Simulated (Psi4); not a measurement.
Molecular dynamics, with input and output: CH₃Cl₂Si (part 1 of 2)

- system: CH₃Cl₂Si, multiplicity 2
- method: HF/cc-pVDZ, UHF (Psi4 1.11)

The geometry comes from this level: PBE0-D4/def2-TZVP.

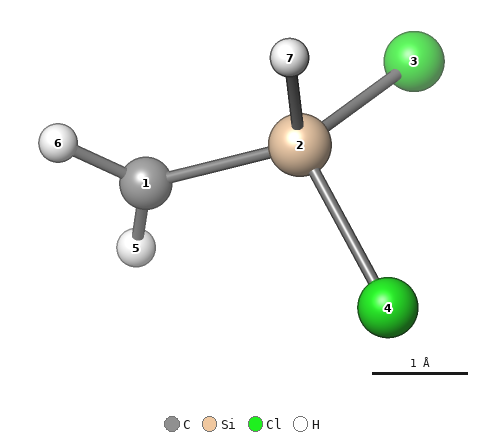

Figure 1. The starting structure (ball-and-stick view, seen at a tilt; atoms are numbered from 1 in the order of the input). Bond lengths as drawn: Cl–Si 2.05 Å, C–H 1.08 to 1.09 Å, C–Si 1.82 Å and H–Si 1.48 Å.

## Input file (run_ase.py)
```python
import numpy as np
from ase.calculators.psi4 import Psi4
from ase import Atoms
from ase import units
from ase.md.velocitydistribution import MaxwellBoltzmannDistribution, Stationary
from ase.md.verlet import VelocityVerlet

mol = Atoms(['C', 'Si', 'Cl', 'Cl', 'H', 'H', 'H'], positions=[
    [-0.692700, 0.892600, 0.197500],
    [0.466300, -0.499500, -0.003900],
    [1.593800, -0.235400, -1.694300],
    [-0.574000, -2.252500, -0.209200],
    [-1.447700, 1.127200, -0.545500],
    [-0.668800, 1.540600, 1.067500],
    [1.384500, -0.641000, 1.142000],
])
calc = Psi4(atoms=mol, method='hf', basis='cc-pVDZ', memory='1600MB', num_threads=1, charge=0, multiplicity=2, label='psi4-calc', reference='uhf')
mol.calc = calc

MaxwellBoltzmannDistribution(mol, temperature_K=300.0, rng=np.random.default_rng(785))
Stationary(mol)
dyn = VelocityVerlet(mol, 0.5 * units.fs)
def show():
    ep, ek = mol.get_potential_energy(), mol.get_kinetic_energy()
    print(f'step {dyn.nsteps:3d}  Epot {ep:14.6f}  Ekin {ek:9.6f}  Etot {ep + ek:14.6f} eV  T {mol.get_temperature():7.1f} K')
dyn.attach(show)
dyn.run(40)
```

Hardware: 1 thread of AMD EPYC (Zen 3), 192 GiB of memory available, shared host.

Launched with:
```bash
python run_ase.py
```

## What the program printed
```
gradient() will perform analytic gradient computation.

   => Loading Basis Set <=

    Name: CC-PVDZ
    Role: ORBITAL
    Keyword: BASIS

         ---------------------------------------------------------
                                   SCF
                              UHF Reference
                        1 Threads,   1525 MiB Core
         ---------------------------------------------------------

  ==> Geometry <==

    Molecular point group: c1
    Full point group: C1

    Geometry (in Angstrom), charge = 0, multiplicity = 2:

       Center              X                  Y                   Z               Mass
    ------------   -----------------  -----------------  -----------------  -----------------
         C           -0.940523709769     1.794638626053     0.644803925651    12.000000000000
         SI           0.149742495244     0.282183792904     0.642567294151    27.976926534650
         CL           1.166356467477     0.528700361968    -1.146824574419    34.968852682000
         CL          -0.918301927944    -1.504439444024     0.328236775150    34.968852682000
         H           -1.598729117518     2.000820497021    -0.181859716322     1.007825032230
         H           -1.054964745495     2.627198450953     1.346036176041     1.007825032230
         H            1.088707014189     0.025742677808     1.723597684614     1.007825032230

  Running in c1 symmetry.

  Rotational constants: A =      0.14411  B =      0.08194  C =      0.05862 [cm^-1]
  Rotational constants: A =   4320.41221  B =   2456.39094  C =   1757.49344 [MHz]
  Nuclear repulsion =  259.366855601694624

  Charge       = 0
  Multiplicity = 2
  Electrons    = 57
  Nalpha       = 29
  Nbeta        = 28

  ==> Algorithm <==

  SCF Algorithm Type is DF.
  DIIS enabled.
  MOM disabled.
  Fractional occupation disabled.
  Guess Type is SAD.
  Energy threshold   = 1.00e-08
  Density threshold  = 1.00e-08
  Integral threshold = 1.00e-12

  ==> Primary Basis <==

  Basis Set: CC-PVDZ
    Blend: CC-PVDZ
    Number of shells: 39
    Number of basis functions: 83
    Number of Cartesian functions: 87
    Spherical Harmonics?: true
    Max angular momentum: 2

   => Loading Basis Set <=

    Name: (CC-PVDZ AUX)
    Role: JKFIT
    Keyword: DF_BASIS_SCF

  ==> Integral Setup <==

  DFHelper Memory: AOs need 0.027 GiB; user supplied 1.118 GiB.
  SCF_SUBTYPE=INCORE selected. In-core MEM_DF algorithm will be used.
  Using in-core AOs.

  ==> MemDFJK: Density-Fitted J/K Matrices <==

    J tasked:                   Yes
    K tasked:                   Yes
    wK tasked:                   No
    Memory [MiB]:              1144
    Algorithm:                 Core
    Schwarz Cutoff:           1E-12
    Mask sparsity (%):       0.0000
    Fitting Condition:        1E-10

   => Auxiliary Basis Set <=

  Basis Set: (CC-PVDZ AUX)
    Blend: CC-PVDZ-JKFIT
    Number of shells: 159
    Number of basis functions: 475
    Number of Cartesian functions: 546
    Spherical Harmonics?: true
    Max angular momentum: 3

  Minimum eigenvalue in the overlap matrix is 8.8833155428E-03.
  Reciprocal condition number of the overlap matrix is 2.0524285204E-03.
    Using symmetric orthogonalization.

  ==> Pre-Iterations <==

  SCF Guess: Superposition of Atomic Densities via on-the-fly atomic UHF (no occupation information).

   -------------------------
    Irrep   Nso     Nmo
   -------------------------
     A         83      83
   -------------------------
    Total      83      83
   -------------------------

  ==> Iterations <==

                           Total Energy        Delta E     RMS |[F,P]|

   @DF-UHF iter SAD: -1246.98057813814103   -1.24698e+03   0.00000e+00
   @DF-UHF iter   1: -1247.55869806401552   -5.78120e-01   3.14532e-03 DIIS/ADIIS
   @DF-UHF iter   2: -1247.60892421149401   -5.02261e-02   1.11415e-03 DIIS/ADIIS
   @DF-UHF iter   3: -1247.61551311604808   -6.58890e-03   3.54471e-04 DIIS/ADIIS
   @DF-UHF iter   4: -1247.61667209970165   -1.15898e-03   1.06536e-04 DIIS/ADIIS
   @DF-UHF iter   5: -1247.61679331560367   -1.21216e-04   5.92248e-05 DIIS
   @DF-UHF iter   6: -1247.61684205283655   -4.87372e-05   2.53157e-05 DIIS
   @DF-UHF iter   7: -1247.61685216716023   -1.01143e-05   7.48156e-06 DIIS
   @DF-UHF iter   8: -1247.61685296799919   -8.00839e-07   2.36678e-06 DIIS
   @DF-UHF iter   9: -1247.61685304186676   -7.38676e-08   7.32157e-07 DIIS
   @DF-UHF iter  10: -1247.61685304808930   -6.22254e-09   2.23429e-07 DIIS
   @DF-UHF iter  11: -1247.61685304873822   -6.48924e-10   8.49170e-08 DIIS
   @DF-UHF iter  12: -1247.61685304884395   -1.05729e-10   3.03887e-08 DIIS
   @DF-UHF iter  13: -1247.61685304885714   -1.31877e-11   9.96252e-09 DIIS
  Energy and wave function converged.

  ==> Post-Iterations <==

   @Spin Contamination Metric:   1.086590377E-02
   @S^2 Expected:                7.500000000E-01
   @S^2 Observed:                7.608659038E-01
   @S   Expected:                5.000000000E-01
   @S   Observed:                5.000000000E-01

    Orbital Energies [Eh]
    ---------------------

    Alpha Occupied:

       1A   -104.827165     2A   -104.823170     3A    -68.885580
       4A    -11.271686     5A    -10.555171     6A    -10.552228
       7A     -8.022370     8A     -8.019755     9A     -8.019624
      10A     -8.019488    11A     -8.016865    12A     -8.016616
      13A     -6.225108    14A     -4.332544    15A     -4.331612
      16A     -4.329888    17A     -1.115872    18A     -1.082776
      19A     -0.974131    20A     -0.717346    21A     -0.604487
      22A     -0.562551    23A     -0.546559    24A     -0.544685
      25A     -0.477748    26A     -0.472965    27A     -0.458472
      28A     -0.448804    29A     -0.406932

    Alpha Virtual:

      30A      0.143502    31A      0.152184    32A      0.172289
      33A      0.200623    34A      0.236371    35A      0.263990
      36A      0.393992    37A      0.406548    38A      0.417814
      39A      0.443670    40A      0.490411    41A      0.510667
      42A      0.557864    43A      0.584470    44A      0.621281
      45A      0.672858    46A      0.703648    47A      0.742307
      48A      0.790322    49A      0.800484    50A      0.825195
      51A      0.844967    52A      0.851591    53A      0.899201
      54A      0.915466    55A      0.931055    56A      0.950626
      57A      0.976633    58A      0.983184    59A      1.007671
      60A      1.026532    61A      1.051432    62A      1.059692
      63A      1.093580    64A      1.125823    65A      1.150552
      66A      1.204490    67A      1.211278    68A      1.270100
      69A      1.461247    70A      1.523087    71A      1.553333
      72A      1.670391    73A      1.722473    74A      1.740327
      75A      1.831742    76A      1.857116    77A      2.029030
      78A      2.035402    79A      2.048627    80A      2.215906
      81A      2.415172    82A      2.734526    83A      2.814288

    Beta Occupied:

       1A   -104.826940     2A   -104.822770     3A    -68.886170
       4A    -11.248669     5A    -10.554926     6A    -10.551783
       7A     -8.021741     8A     -8.019505     9A     -8.019366
      10A     -8.018622    11A     -8.016394    12A     -8.015969
      13A     -6.226050    14A     -4.332838    15A     -4.332266
      16A     -4.331439    17A     -1.112577    18A     -1.080219
      19A     -0.887471    20A     -0.713204    21A     -0.591962
      22A     -0.546549    23A     -0.541868    24A     -0.535092
      25A     -0.471874    26A     -0.466454    27A     -0.452080
      28A     -0.446377

    Beta Virtual:

      29A      0.059053    30A      0.149463    31A      0.182545
      32A      0.194741    33A      0.202550    34A      0.243389
      35A      0.269076    36A      0.395988    37A      0.409638
      38A      0.420753    39A      0.448162    40A      0.498333
      41A      0.529044    42A      0.562358    43A      0.583847
      44A      0.625206    45A      0.713115    46A      0.741843
      47A      0.760655    48A      0.807837    49A      0.825875
      50A      0.837106    51A      0.855337    52A      0.863313
      53A      0.911077    54A      0.925608    55A      0.937081
      56A      0.954750    57A      0.979294    58A      0.984956
      59A      1.020479    60A      1.030451    61A      1.062715
      62A      1.066702    63A      1.096352    64A      1.133607
      65A      1.166934    66A      1.212583    67A      1.255814
      68A      1.280103    69A      1.499244    70A      1.533347
      71A      1.556073    72A      1.682654    73A      1.724040
      74A      1.741552    75A      1.842506    76A      1.896531
      77A      2.039628    78A      2.060660    79A      2.077525
      80A      2.217427    81A      2.421969    82A      2.740322
      83A      2.821816

    Final Occupation by Irrep:
              A
    DOCC [    28 ]
    SOCC [     1 ]
    NA   [    29 ]
    NB   [    28 ]

  @DF-UHF Final Energy: -1247.61685304885714

   => Energetics <=

    Nuclear Repulsion Energy =            259.3668556016946241
    One-Electron Energy =               -2241.2340407121882890
    Two-Electron Energy =                 734.2503320616365272
    Total Energy =                      -1247.6168530488571378

  UHF NO Occupations:
  HONO-2 :   27  A 1.9990918
  HONO-1 :   28  A 1.9963878
  HONO-0 :   29  A 1.0000000
  LUNO+0 :   30  A 0.0036122
  LUNO+1 :   31  A 0.0009082
  LUNO+2 :   32  A 0.0007142
  LUNO+3 :   33  A 0.0001722

Computation Completed

Properties will be evaluated at   0.000000,   0.000000,   0.000000 [a0]

Properties computed using the SCF density matrix

 Multipole Moments:

 ------------------------------------------------------------------------------------
     Multipole            Electronic (a.u.)      Nuclear  (a.u.)        Total (a.u.)
 ------------------------------------------------------------------------------------

 L = 1.  Multiply by 2.5417464519 to convert [e a0] to [Debye]
 Dipole X            :          1.5237714           -1.6909402           -0.1671688
 Dipole Y            :         -4.4651170            5.2621353            0.7970183
 Dipole Z            :         -2.6959981            3.4705713            0.7745732
 Magnitude           :                                                    1.1238982

 ------------------------------------------------------------------------------------

	total time  =          3 seconds =       0.05 minutes

         ------------------------------------------------------------
                                   SCF GRAD
         ------------------------------------------------------------

  ==> Geometry <==

    Molecular point group: c1
    Full point group: C1

    Geometry (in Angstrom), charge = 0, multiplicity = 2:

       Center              X                  Y                   Z               Mass
    ------------   -----------------  -----------------  -----------------  -----------------
         C           -0.940523709769     1.794638626053     0.644803925651    12.000000000000
         SI           0.149742495244     0.282183792904     0.642567294151    27.976926534650
         CL           1.166356467477     0.528700361968    -1.146824574419    34.968852682000
         CL          -0.918301927944    -1.504439444024     0.328236775150    34.968852682000
         H           -1.598729117518     2.000820497021    -0.181859716322     1.007825032230
         H           -1.054964745495     2.627198450953     1.346036176041     1.007825032230
         H            1.088707014189     0.025742677808     1.723597684614     1.007825032230

  Nuclear repulsion =  259.366855601694624

  ==> Basis Set <==

  Basis Set: CC-PVDZ
    Blend: CC-PVDZ
    Number of shells: 39
    Number of basis functions: 83
    Number of Cartesian functions: 87
    Spherical Harmonics?: true
    Max angular momentum: 2

  ==> DFJKGrad: Density-Fitted SCF Gradients <==

    Gradient:                    1
    J tasked:                  Yes
    K tasked:                  Yes
    wK tasked:                  No
    Integrals threads:           1
    Memory [MiB]:             1144
    Schwarz Cutoff:          1E-12
    Fitting Condition:       1E-10

   => Auxiliary Basis Set <=

  Basis Set: (CC-PVDZ AUX)
    Blend: CC-PVDZ-JKFIT
    Number of shells: 159
    Number of basis functions: 475
    Number of Cartesian functions: 546
    Spherical Harmonics?: true
    Max angular momentum: 3

  -Total Gradient:
     Atom            X                  Y                   Z
    ------   -----------------  -----------------  -----------------
       1        0.005792635198    -0.007423880791    -0.015173827125
       2        0.014989161810    -0.001489577974     0.018509087243
       3       -0.010137374927     0.000523026672     0.003672718562
       4       -0.000276304209    -0.008212901561    -0.006909783338
       5        0.001869860510     0.008980548796     0.012713940424
       6       -0.010835223861     0.011164237283    -0.006606504046
       7       -0.001402754516    -0.003541452409    -0.006205631725

	total time  =          2 seconds =       0.03 minutes
```

## Standard output
```
step   0  Epot  -33949.580126  Ekin  0.510750  Etot  -33949.069376 eV  T   564.5 K
step   1  Epot  -33949.575484  Ekin  0.506251  Etot  -33949.069234 eV  T   559.5 K
step   2  Epot  -33949.559330  Ekin  0.490369  Etot  -33949.068961 eV  T   542.0 K
step   3  Epot  -33949.535661  Ekin  0.466998  Etot  -33949.068663 eV  T   516.1 K
step   4  Epot  -33949.508967  Ekin  0.440522  Etot  -33949.068445 eV  T   486.9 K
step   5  Epot  -33949.482634  Ekin  0.414272  Etot  -33949.068361 eV  T   457.9 K
step   6  Epot  -33949.458105  Ekin  0.389714  Etot  -33949.068391 eV  T   430.7 K
step   7  Epot  -33949.435119  Ekin  0.366652  Etot  -33949.068467 eV  T   405.2 K
step   8  Epot  -33949.412685  Ekin  0.344170  Etot  -33949.068515 eV  T   380.4 K
step   9  Epot  -33949.390180  Ekin  0.321687  Etot  -33949.068493 eV  T   355.5 K
step  10  Epot  -33949.368013  Ekin  0.299615  Etot  -33949.068399 eV  T   331.1 K
step  11  Epot  -33949.347696  Ekin  0.279435  Etot  -33949.068261 eV  T   308.8 K
step  12  Epot  -33949.331411  Ekin  0.263288  Etot  -33949.068123 eV  T   291.0 K
step  13  Epot  -33949.321340  Ekin  0.253312  Etot  -33949.068029 eV  T   280.0 K
step  14  Epot  -33949.318987  Ekin  0.250978  Etot  -33949.068009 eV  T   277.4 K
step  15  Epot  -33949.324668  Ekin  0.256589  Etot  -33949.068079 eV  T   283.6 K
step  16  Epot  -33949.337290  Ekin  0.269059  Etot  -33949.068231 eV  T   297.4 K
step  17  Epot  -33949.354456  Ekin  0.286018  Etot  -33949.068438 eV  T   316.1 K
step  18  Epot  -33949.372920  Ekin  0.304267  Etot  -33949.068653 eV  T   336.3 K
step  19  Epot  -33949.389322  Ekin  0.320501  Etot  -33949.068822 eV  T   354.2 K
step  20  Epot  -33949.401034  Ekin  0.332134  Etot  -33949.068899 eV  T   367.1 K
step  21  Epot  -33949.406835  Ekin  0.337962  Etot  -33949.068872 eV  T   373.5 K
step  22  Epot  -33949.407104  Ekin  0.338333  Etot  -33949.068771 eV  T   373.9 K
step  23  Epot  -33949.403360  Ekin  0.334703  Etot  -33949.068657 eV  T   369.9 K
step  24  Epot  -33949.397321  Ekin  0.328727  Etot  -33949.068594 eV  T   363.3 K
step  25  Epot  -33949.389953  Ekin  0.321341  Etot  -33949.068612 eV  T   355.1 K
step  26  Epot  -33949.381021  Ekin  0.312331  Etot  -33949.068690 eV  T   345.2 K
step  27  Epot  -33949.369390  Ekin  0.300619  Etot  -33949.068771 eV  T   332.2 K
step  28  Epot  -33949.353872  Ekin  0.285078  Etot  -33949.068794 eV  T   315.1 K
step  29  Epot  -33949.334167  Ekin  0.265447  Etot  -33949.068720 eV  T   293.4 K
step  30  Epot  -33949.311449  Ekin  0.242898  Etot  -33949.068551 eV  T   268.4 K
step  31  Epot  -33949.288368  Ekin  0.220045  Etot  -33949.068322 eV  T   243.2 K
step  32  Epot  -33949.268505  Ekin  0.200416  Etot  -33949.068090 eV  T   221.5 K
step  33  Epot  -33949.255511  Ekin  0.187600  Etot  -33949.067911 eV  T   207.3 K
step  34  Epot  -33949.252191  Ekin  0.184358  Etot  -33949.067833 eV  T   203.8 K
step  35  Epot  -33949.259773  Ekin  0.191895  Etot  -33949.067879 eV  T   212.1 K
step  36  Epot  -33949.277531  Ekin  0.209485  Etot  -33949.068045 eV  T   231.5 K
step  37  Epot  -33949.302847  Ekin  0.234548  Etot  -33949.068299 eV  T   259.2 K
step  38  Epot  -33949.331766  Ekin  0.263188  Etot  -33949.068578 eV  T   290.9 K
step  39  Epot  -33949.359947  Ekin  0.291137  Etot  -33949.068810 eV  T   321.8 K
step  40  Epot  -33949.383799  Ekin  0.314867  Etot  -33949.068932 eV  T   348.0 K
```

## Trajectory as extended XYZ (Å, eV, eV/Å), 41 frames, from step=0 to step=40
```
7
Properties=species:S:1:pos:R:3:forces:R:3 step=0 energy=-33949.58040
C    -0.6927    0.8926    0.1975   -0.3173   0.3920   0.0738
Si    0.4663   -0.4995   -0.0039    0.3152   0.0892   0.5772
Cl    1.5938   -0.2354   -1.6943    0.3706   0.0690  -0.5278
Cl   -0.5740   -2.2525   -0.2092   -0.3120  -0.5658  -0.0606
H    -1.4477    1.1272   -0.5455   -0.0132   0.0066  -0.0103
H    -0.6688    1.5406    1.0675   -0.0001   0.0098   0.0111
H     1.3845   -0.6410    1.1420   -0.0432  -0.0008  -0.0635
7
Properties=species:S:1:pos:R:3:forces:R:3 step=1 energy=-33949.57576
C    -0.6917    0.9000    0.1967    0.0970  -0.1291   0.0104
Si    0.4675   -0.5006   -0.0029    0.1773   0.2135   0.5658
Cl    1.5912   -0.2360   -1.6934    0.3957   0.0756  -0.5745
Cl   -0.5734   -2.2529   -0.2097   -0.3248  -0.5619  -0.0569
H    -1.4278    1.1034   -0.5608   -0.3139   0.2023  -0.1775
H    -0.6662    1.5452    1.0591   -0.0657   0.2204   0.1899
H     1.3856   -0.6438    1.1347    0.0344  -0.0210   0.0429
7
Properties=species:S:1:pos:R:3:forces:R:3 step=2 energy=-33949.55961
C    -0.6906    0.9074    0.1958    0.4537  -0.6117  -0.0759
Si    0.4687   -0.5018   -0.0019    0.0440   0.3329   0.5542
Cl    1.5886   -0.2366   -1.6926    0.4193   0.0824  -0.6200
Cl   -0.5728   -2.2534   -0.2102   -0.3367  -0.5562  -0.0531
H    -1.4086    1.0800   -0.5766   -0.5633   0.3719  -0.3103
H    -0.6637    1.5503    1.0512   -0.1304   0.4227   0.3558
H     1.3868   -0.6467    1.1275    0.1134  -0.0421   0.1492
7
Properties=species:S:1:pos:R:3:forces:R:3 step=3 energy=-33949.53594
C    -0.6894    0.9147    0.1950    0.7246  -1.0304  -0.1924
Si    0.4700   -0.5029   -0.0009   -0.0792   0.4445   0.5462
Cl    1.5860   -0.2371   -1.6918    0.4413   0.0893  -0.6636
Cl   -0.5723   -2.2539   -0.2106   -0.3478  -0.5487  -0.0490
H    -1.3907    1.0575   -0.5930   -0.7350   0.5117  -0.3764
H    -0.6616    1.5565    1.0441   -0.1930   0.5966   0.4853
H     1.3883   -0.6497    1.1207    0.1891  -0.0630   0.2499
7
Properties=species:S:1:pos:R:3:forces:R:3 step=4 energy=-33949.50924
C    -0.6881    0.9217    0.1941    0.8950  -1.3674  -0.3384
Si    0.4712   -0.5039    0.0003   -0.1877   0.5461   0.5461
Cl    1.5835   -0.2377   -1.6910    0.4616   0.0962  -0.7050
Cl   -0.5717   -2.2544   -0.2111   -0.3576  -0.5391  -0.0447
H    -1.3747    1.0363   -0.6104   -0.8154   0.6241  -0.3538
H    -0.6599    1.5640    1.0382   -0.2523   0.7228   0.5565
H     1.3902   -0.6528    1.1145    0.2564  -0.0826   0.3393
7
Properties=species:S:1:pos:R:3:forces:R:3 step=5 energy=-33949.48291
C    -0.6866    0.9285    0.1932    0.9672  -1.6141  -0.5023
Si    0.4724   -0.5050    0.0014   -0.2775   0.6364   0.5575
Cl    1.5810   -0.2382   -1.6903    0.4802   0.1029  -0.7439
Cl   -0.5712   -2.2550   -0.2116   -0.3662  -0.5276  -0.0399
H    -1.3605    1.0165   -0.6286   -0.8072   0.7158  -0.2371
H    -0.6588    1.5733    1.0336   -0.3069   0.7862   0.5536
H     1.3927   -0.6562    1.1090    0.3105  -0.0996   0.4121
7
Properties=species:S:1:pos:R:3:forces:R:3 step=6 energy=-33949.45838
C    -0.6850    0.9350    0.1921    0.9578  -1.7708  -0.6646
Si    0.4736   -0.5059    0.0026   -0.3457   0.7146   0.5835
Cl    1.5785   -0.2388   -1.6897    0.4971   0.1095  -0.7798
Cl   -0.5707   -2.2556   -0.2121   -0.3735  -0.5141  -0.0348
H    -1.3484    0.9985   -0.6474   -0.7274   0.7943  -0.0394
H    -0.6585    1.5845    1.0303   -0.3553   0.7793   0.4714
H     1.3960   -0.6597    1.1046    0.3469  -0.1128   0.4637
```

Timing: the Psi4 run behind this (7 atoms in its input) needed 3.2 min of wall time on one thread of AMD EPYC 7R43 (Zen 3). The machine was shared with other jobs.
